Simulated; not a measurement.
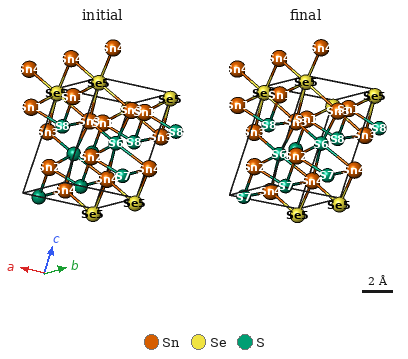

The structure of crystalline Sn₄SeS₃ (a generated structure, set up in Pm) before (left) and after (right) a relaxation, at one scale.

The picture is a ball-and-stick view of the cell of the calculation, seen from a free direction.

These are results of DFT PBE, scalar-relativistic, plane waves, PAW; settings changed, not measurements.

The input:
```yaml
crystal:
  lattice:
    - [6.5877572144, 0.0, 0.0]
    - [0.0, 4.1467871864, 0.0]
    - [-3.2729165381, 0.0, 7.8231592392]
  atoms:
    - { symbol: Sn, position: [0.268706047, 0.0, 0.7778824279] }
    - { symbol: Sn, position: [0.7690923859, 0.0, 0.2789221868] }
    - { symbol: Sn, position: [0.6974937446, 0.5, 0.6812320064] }
    - { symbol: Sn, position: [0.2112693224, 0.5, 0.1991575243] }
    - { symbol: Se, position: [0.993140013, 0.0, 0.9507749264] }
    - { symbol: S, position: [0.509278326, 0.0, 0.4471195343] }
    - { symbol: S, position: [0.5251070345, 0.5, 0.0836724352] }
    - { symbol: S, position: [0.0259131267, 0.5, 0.5812389586] }
basis:
  ecutwfc: 420
kpoints:
  mp_grid: { grid: [6, 8, 6] }
hamiltonian:
  xc: pbe
scf:
  occupations: { method: tetrahedron_uncorrected }
output:
  forces: true
  eigenvalues: true
  stress: true
relax:
  adjacent_minimum: "off"
  f_tol: 0.01
  max_steps: 80
  cell: { stress_tol: 0.05 }
```

Launched with:
```bash
dft run input.yaml --threads 4 --pin off --max-ram 8192MiB --backend cpu --events-out ev --progress --plain --runs-dir out
```

Summarise the run.

Answer. The largest moves relative to the cell, 0.13 Å, are those of Sn3 and Sn4. Sn3 goes roughly along [−3 0 −2]. Largest moves by element: Sn 0.13 Å, S 0.09 Å, Se 0.08 Å. Cell: a 6.588 → 6.342 Å (−3.7 %), b 4.147 → 4.141 Å (−0.1 %), c 8.480 → 8.720 Å (+2.8 %), β 112.7° → 112.9°. Volume −1.3 %. Some distances before and after: Sn3–Se5 3.143 → 3.190 Å, Sn4–S6 3.064 → 3.110 Å, Sn3–S6 2.807 → 2.780 Å, Sn4–Se5 2.909 → 2.884 Å. The space group stays Pm (No. 6). After 6 accepted moves (7 points after the start) the energy has fallen by 21.9 meV per cell of the calculation. The largest force component goes from 0.054 to 0.0077 eV/Å. Pressure: 0.07 GPa at the start and −0.01 GPa at the end. At 1 point the geometry stayed and the basis and grid were re-selected for the new cell (energy shift of 0.3 meV per cell of the calculation at most each time).

Run time: the run behind this (8 atoms in its input) took 1.7 min (wall time) on 4 threads of Intel Xeon 6975P-C (Granite Rapids), with a peak memory of 1.2 GiB. The host was shared with other jobs. The program was a development build.
